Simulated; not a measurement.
# BCl2(CN) (CBCl2N): reading failed and doubtful runs

3 inputs were typed for BCl2(CN) (CBCl2N). Each is run as it stands; the log then has to tell whether the result can be used.

Program: an electronic-structure code, Gaussian basis. Level of theory: the settings change from run to run. These are calculated values, not measurements.

1 further run of the same task is left out (it didn't finish). Runs told in other sessions of the task aren't counted.

## (1) The relaxed structure

An earlier r2SCAN-D4/def2-SVP relaxation fixed the geometry.

5 atoms, charge 0, spin multiplicity 1.

Atoms are counted from 1 here; the program's logs count them from 0.

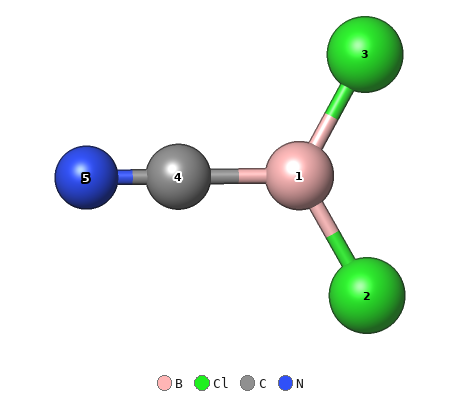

The structure; boron pink, chlorine green, carbon grey, nitrogen blue; atoms are numbered from 1 in the order of the file.

As a file:

```tsv
atom	x (Å)	y (Å)	z (Å)
B1	0.25432	0.44098	0.00645
Cl2	1.99269	0.41542	0.05523
Cl3	-0.63826	1.93352	-0.02132
C4	-0.51331	-0.89022	-0.01319
N5	-1.09543	-1.89968	-0.02718
```

## (2) Attempt 1

in.yaml reads:

```yaml
crystal:
  periodic: [false, false, false]
  atoms:
    - {symbol: B, position_ang: [0.554228, 0.490359, -0.116426]}
    - {symbol: Cl, position_ang: [2.048407, 0.418446, -0.243523]}
    - {symbol: Cl, position_ang: [-0.584477, 1.745419, 0.184716]}
    - {symbol: C, position_ang: [-0.616612, -0.678927, 0.291477]}
    - {symbol: N, position_ang: [-1.073197, -1.767355, 0.074219]}
basis:
  gaussian: {orbitals: def2-SVP}
hamiltonian: {xc: {name: M06-2X}, pseudopotentials: {relativity: scalar}}
```

The run is started by

```
dft run in.yaml --threads 4 --pin off --events-out ev --progress --plain --max-ram 3916MiB
```

The program printed:

```text
Error: YAML parse error: error: line 11 column 19: hamiltonian.xc: no functional is named "M06-2X"; the names, which are not case-sensitive, are SVWN5, SPW92, PBE, PBE0, PBEsol, revPBE, revPBE0, RPBE, rPW86-PBE, HSE06, wPBEh, LC-wPBE, HISS, HF, BLYP, B3LYP, B3LYP5, BHLYP, CAM-B3LYP, r2SCAN, r2SCANh, r2SCAN0, r2SCAN50, B97, wB97, wB97X, wB97X-V, B97M-V, wB97M-V, B2PLYP, B2GP-PLYP, PBE0-DH, PBE-QIDH
  --> <input>:11:19
   |
 9 | basis:
10 |   gaussian: {orbitals: def2-SVP}
11 | hamiltonian: {xc: {name: M06-2X}, pseudopotentials: {relativity: scalar}}
   |                   ^ hamiltonian.xc: no functional is named "M06-2X"; the names, which are not case-sensitive, are SVWN5, SPW92, PBE, PBE0, PBEsol, revPBE, revPBE0, RPBE, rPW86-PBE, HSE06, wPBEh, LC-wPBE, HISS, HF, BLYP, B3LYP, B3LYP5, BHLYP, CAM-B3LYP, r2SCAN, r2SCANh, r2SCAN0, r2SCAN50, B97, wB97, wB97X, wB97X-V, B97M-V, wB97M-V, B2PLYP, B2GP-PLYP, PBE0-DH, PBE-QIDH
```

Run time: 0.05 s. Hardware: 4 threads of Arm Neoverse V1, shared host.

**Diagnosis.** The program refused the input. The method's name isn't one that the program takes here. Its coordinates are also moved off the relaxed structure (shortest distance 1.20 Å, against 1.17 Å), and have to be restored too. To mend it, name a functional that the program knows.

## (3) Attempt 2

in.yaml reads:

```yaml
crystal:
  periodic: [false, false, false]
  atoms:
    - {symbol: B, position_ang: [0.254316, 0.440976, 0.006455]}
    - {symbol: Cl, position_ang: [1.992689, 0.415416, 0.055231]}
    - {symbol: Cl, position_ang: [-0.638262, 1.933521, -0.021315]}
    - {symbol: C, position_ang: [-0.513314, -0.890223, -0.013191]}
    - {symbol: N, position_ang: [-1.095429, -1.899679, -0.027180]}
basis:
  gaussian: {orbitals: aug-cc-pVDZ, fitting: {mean_field: def2-universal-jkfit}}
magnetization: {spin_polarized: true, initial_magnetization: 1}
hamiltonian: {xc: {name: revPBE0}, dispersion: d4}
output: {forces: true}
```

Same command.

The program printed:

```text
Error: a molecule whose nuclei and cores have a total charge of 52 cannot have a net charge of 0 together with 1 unpaired electrons
```

Run time: 0.05 s. Hardware: 4 threads of Arm Neoverse V1, shared host.

Diagnosis: The program refused the input. The number of unpaired electrons doesn't fit the electron count. Fix: make charge and initial_magnetization agree: an even electron count takes an even number of unpaired electrons.

## (4) Attempt 3

in.yaml reads:

```yaml
crystal:
  periodic: [false, false, false]
  atoms:
    - {symbol: B, position_ang: [0.254316, 0.440976, 0.006455]}
    - {symbol: Cl, position_ang: [1.992689, 0.415416, 0.055231]}
    - {symbol: Cl, position_ang: [-0.638262, 1.933521, -0.021315]}
    - {symbol: C, position_ang: [-0.513314, -0.890223, -0.013191]}
    - {symbol: N, position_ang: [-1.095429, -1.899679, -0.027180]}
basis:
  gaussian: {orbitals: def2-SVP}
magnetization: {spin_polarized: true, initial_magnetization: 0}
hamiltonian: {xc: {name: r2SCAN}}
correlation: {method: rpa}
md: {timestep: 0.5 fs, n_steps: 15, ensemble: nve, temperature: 500, initial_velocities: maxwell_boltzmann, seed: 506}
scf: {omitted_lower_state_checks: [starts]}
```

Launched as before.

The program printed:

```text
Error: forces are implemented only for Hartree–Fock and Kohn–Sham states of molecules, for MP2, coupled cluster and FCI on these and for active spaces without a correction or with SC-NEVPT2: ask for no forces
```

It took 0.05 s on 4 threads of Arm Neoverse V1, shared host.

**Diagnosis.** Refused before any calculation. The last message tells what the program can't do with this input.

## (5) How the tries ended

```tsv
attempt	level	ended	cause	time
1	M06-2X/def2-SVP	refused	the method's name isn't one that the program takes here	0.05 s
2	revPBE0/aug-cc-pVDZ	refused	the number of unpaired electrons doesn't fit the electron count	0.05 s
3	RPA/def2-SVP	refused	see the message	0.05 s
```

3 refused. A refusal costs next to no computing time.
